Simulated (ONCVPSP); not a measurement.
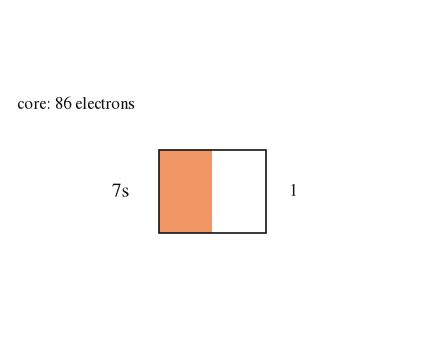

The valence shells of the reference configuration: a box for each of the 2l + 1 orbitals, shaded by the share of the shell that is filled, with the electron count at the right.

Pseudopotential generation, with input and output: Ra

- system: radium (Ra, Z = 88), core [Rn], reference valence 7s1 (an ion of charge +1), valence charge 2.
- method: ONCV potential, PBE, fully relativistic, made with ONCVPSP 4.0.1

**The input**
```
# ATOM AND REFERENCE CONFIGURATION
# atsym  z   nc   nv     iexc    psfile
  Ra 88.00   15    1        4      upf
#
#   n    l    f
    1    0    2.00
    2    0    2.00
    2    1    6.00
    3    0    2.00
    3    1    6.00
    3    2   10.00
    4    0    2.00
    4    1    6.00
    4    2   10.00
    4    3   14.00
    5    0    2.00
    5    1    6.00
    5    2   10.00
    6    0    2.00
    6    1    6.00
    7    0    1.00
#
# PSEUDOPOTENTIAL AND OPTIMIZATION
# lmax
    2
#
#   l,   rc,      ep,       ncon, nbas, qcut
    0    3.65    0.00    4    7    1.80
    1    2.95    0.36    3    7    2.40
    2    3.15    0.27    4    7    2.90
#
# LOCAL POTENTIAL
# lloc, lpopt,  rc(5),   dvloc0
    4    5    1.85    0.00
#
# VANDERBILT-KLEINMAN-BYLANDER PROJECTORs
# l, nproj, debl
    0    1    0.40
    1    3    2.80
    2    2    1.20
#
# MODEL CORE CHARGE
# icmod, fcfact, rcfact
    3    2.00    1.70
#
# LOG DERIVATIVE ANALYSIS
# epsh1, epsh2, depsh
   -2.00    5.00    0.02
#
# OUTPUT GRID
# rlmax, drl
    6.00    0.01
#
# TEST CONFIGURATIONS
# ncnf
    4
# nvcnf
#   n    l    f
    1
    7    0    2.00
#
    1
    7    0    1.50
#
    2
    7    0    1.00
    7    1    1.00
#
    2
    7    0    1.00
    6    2    1.00
#
```

Command:
```bash
oncvpspr.x < Ra.dat > Ra.out
```

**Log (extracts)**
```
ONCVPSP  (Optimized Norm-Conservinng Vanderbilt PSeudopotential)
relativistic version 4.0.1

#   n    l    f        energy (Ha)
    1    0    2.00    -3.8229919D+03
    2    0    2.00    -7.0198699D+02
    2    1    6.00    -5.6269016D+02    -6.7575618D+02
    3    0    2.00    -1.7424358D+02
    3    1    6.00    -1.3663674D+02    -1.6237547D+02
    3    2   10.00    -1.1227110D+02    -1.1760537D+02
    4    0    2.00    -4.2895786D+01
    4    1    6.00    -3.1079073D+01    -3.7631258D+01
    4    2   10.00    -2.1408974D+01    -2.2625350D+01
    4    3   14.00    -1.0042168D+01    -1.0344582D+01
    5    0    2.00    -9.0778666D+00
    5    1    6.00    -5.6867684D+00    -7.1233215D+00
    5    2   10.00    -2.6547379D+00    -2.8585845D+00
    6    0    2.00    -1.4848589D+00
    6    1    6.00    -7.5992615D-01    -9.6842447D-01
    7    0    1.00    -2.8285577D-01

Reference configufation results
  iterations    24
  all-electron total energy (Ha)   -2.50500738D+04

Begin loop to  construct optimized pseudo wave functions
and semi-local pseudopoentials for all angular momenta

Calculating optimized projector #   1

 for l=   0

    Fraction of norm inside rc  0.333571
    Optimizing pswf for qcut=   1.80 a_B^-1,  ecut=   1.61 Ha
    Residual kinetic energy error=  2.46D-04 Ha
 ERROR pspot:  first pseudo wave function has node,          program will stop
 ERROR pspot: try changing psp parameters for this l
```

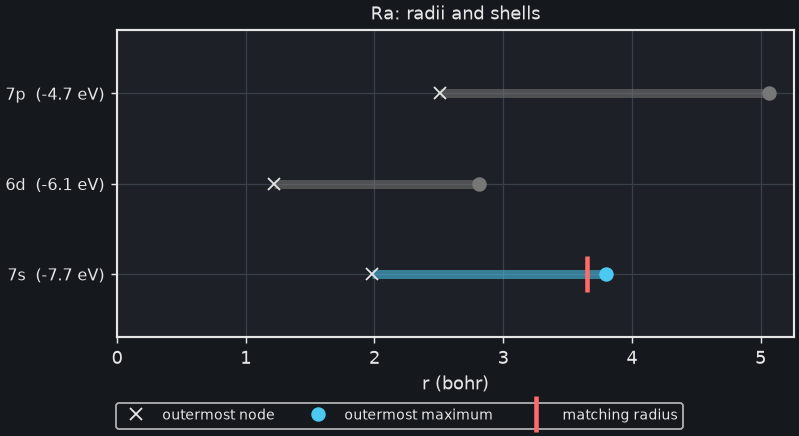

Outer shells of the all-electron reference atom: each bar runs from the outermost node (or the nucleus) to the outermost maximum of u(r); the tick is the radius chosen for the pseudo-wave. Shells without a tick have no pseudo-wave of their own. Levels, nodes and maxima are from ld1.x, scalar-relativistic.

- Radii against the shells: 7s: 3.65 bohr, between node and maximum.

**Outcome**

```
 quantity                      value
  outcome        ended with an error
 hardware  1 CPU thread, shared host
wall time                        1 s
```

**Diagnosis**

The generator stopped with the message “ERROR pspot: first pseudo wave function has node, program will stop”. In words: the optimised pseudo-wave of the first projector has a node, so the radial equation cannot be inverted for a potential. It was at work on the s channel when it stopped.
